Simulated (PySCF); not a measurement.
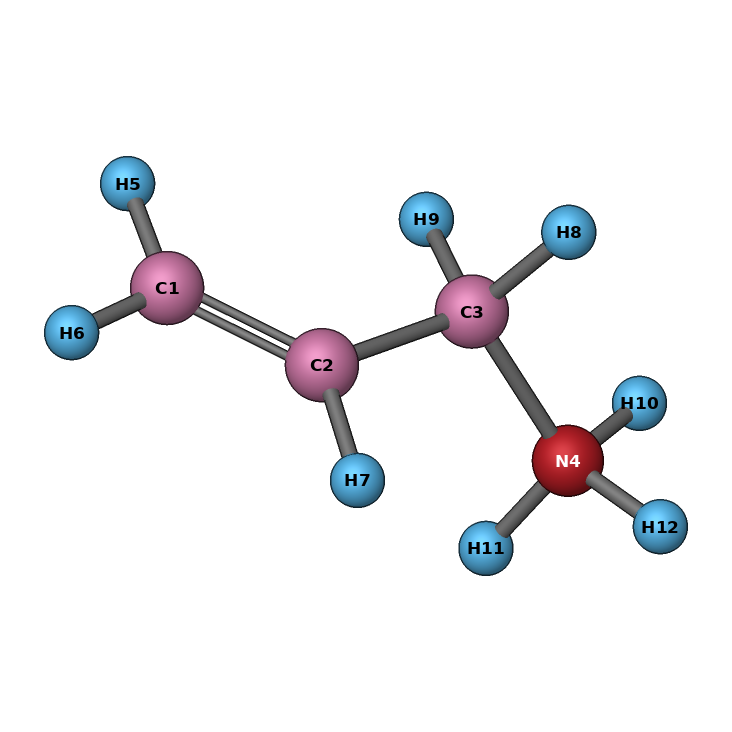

The questions are on isotropic NMR shieldings of the H atoms. Charge +1, singlet. Geometry: a frame of a GFN2-xTB molecular-dynamics simulation, not a minimum. Properties computed with GIAO PBE0/pcSseg-1 NMR shielding, non-relativistic, gas phase (PySCF 2.14.0).

List the isotropic NMR shieldings of the H atoms.

```csv
atom,σ (ppm)
H5,25.45
H6,26.82
H7,25.36
H8,26.54
H9,26.67
H10,26.00
H11,27.13
H12,26.71
```

Timing: the PBE0/pcSseg-1 NMR shielding run behind this (12 atoms in its input) took 4.8 s (wall time) on one thread of Arm Neoverse V2, with a peak memory of 0.52 GiB. The host was shared, so the time is rough.
